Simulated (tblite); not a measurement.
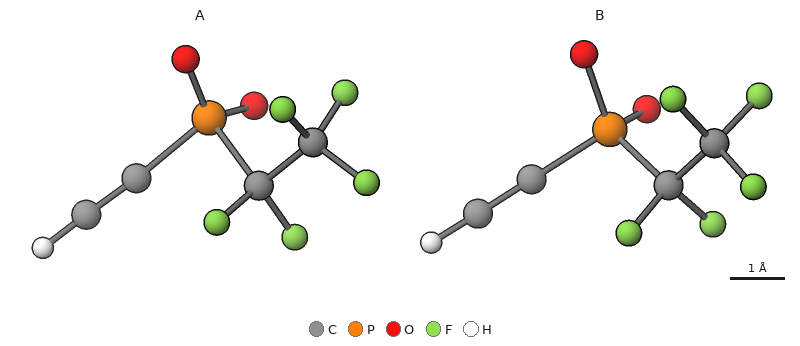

Two geometries of C$_{4}$HF$_{5}$O$_{2}$P (charge −1), drawn at one scale. One is the start of a relaxation, the other its converged end. Style: ball-and-stick. Shown at a tilt.

The calculation used GFN2-xTB geometry optimisation, gas phase in tblite. 

Which of the two is the end point?

Answer. Structure A is the relaxed one. The atom that moves furthest after the best rigid fit is an F atom (0.47 Å). Largest moves by element: F 0.47 Å, H 0.25 Å, P 0.22 Å, C 0.19 Å, O 0.16 Å. Some distances before and after: O–P 1.691 → 1.476 Å, C–P 1.830 → 1.921 Å, C–F 1.401 → 1.329 Å, C–C 1.484 → 1.518 Å. Among the angles between lasting bonds that change: C–P–C 108.4° → 94.1°, O–P–O 109.2° → 122.7°, P–C–C 113.4° → 105.9°. Among other motions, groups turn about C–C by about 25°. Over 78 geometry steps the energy falls by 155.5 kJ/mol. The run took 0.59 s on 1 thread of Arm Neoverse V1 (shared host).
